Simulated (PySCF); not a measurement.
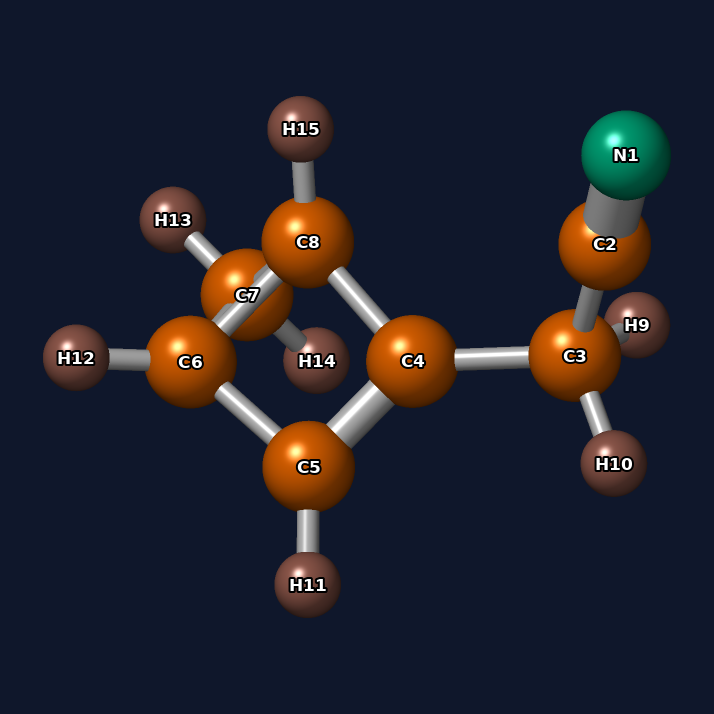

The thickness of each stick grows with its Mayer bond order. The geometry was computed by an optimisation with GFN2-xTB. No frequency run is at hand to confirm it as a minimum. Method: PBE0/pcSseg-1 (PySCF 2.14.0).

List the Mayer bond orders of N1–C2, C2–C3, C3–C4, C4–C5, C4–C8, C5–C6, C6–C7, C6–C8, C7–C8 (bonds between heavy atoms, one of each equivalent set).

| bond | Mayer order | length (Å) |
| --- | --- | --- |
| N1–C2 | 3.06 | 1.143 |
| C2–C3 | 1.01 | 1.444 |
| C3–C4 | 1.00 | 1.491 |
| C4–C5 | 1.79 | 1.333 |
| C4–C8 | 0.97 | 1.518 |
| C5–C6 | 0.99 | 1.515 |
| C6–C7 | 0.95 | 1.505 |
| C6–C8 | 0.91 | 1.511 |
| C7–C8 | 0.95 | 1.505 |

Cost: the PBE0/pcSseg-1 NMR shielding run behind this (15 atoms in its input) took 37 s of wall time on one thread (processor not recorded).
